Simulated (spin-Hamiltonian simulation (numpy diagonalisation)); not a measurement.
# Zero-field µSR signal of a muon near ¹H

Without an applied field, a muon's spin precesses in the fields of nearby nuclear moments. The curve is computed for a muon at rest with one ¹H nucleus 1.08 Å away, averaged over a powder.

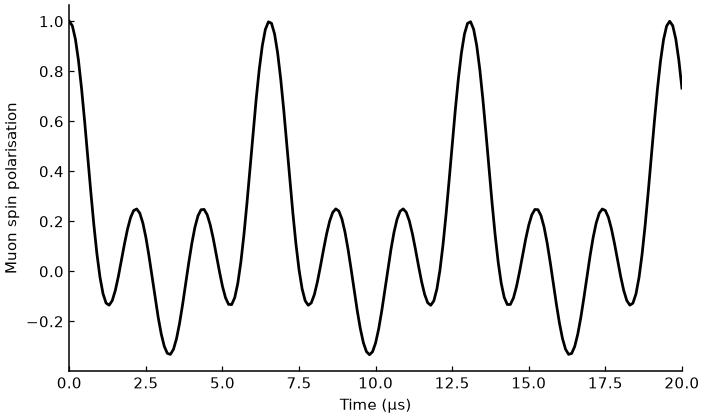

The polarisation first falls to −0.14 at 1.3 µs. Three frequencies in the ratio 1 : 2 : 3 make up the signal, 0.153, 0.306 and 0.459 MHz. The middle one is the dipolar frequency (μ₀/4π) h γ_μ γ_n / r³ with both γ in Hz/T, so the distance follows from it: 1.08 Å. For this arrangement of nuclei a share of 0.17 doesn't oscillate.
